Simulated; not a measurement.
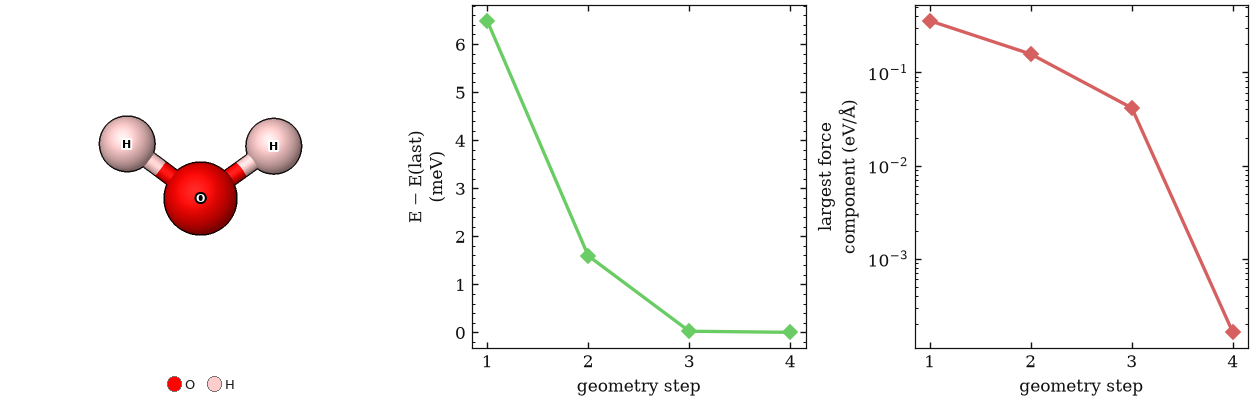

Beside the plot: the molecule at the start.

History of a geometry optimisation.

- system: H2O
- method: RKS PBE0-D4/def2-TZVP

> How did the optimisation end?

The optimisation met its thresholds at geometry 4, counting the start as the first. The energy fell by about 6.5 meV from the first step to the last. The largest force on an atom goes from about 0.36 eV/Å at the start to 1.6 × 10⁻⁴ eV/Å at the end.

Run time: the PBE0-D4/def2-TZVP relaxation behind this (3 atoms in its input) took 1.1 s of wall time on 2 threads of Arm Neoverse V1. The host was shared, so the time is rough. The program was a development build.
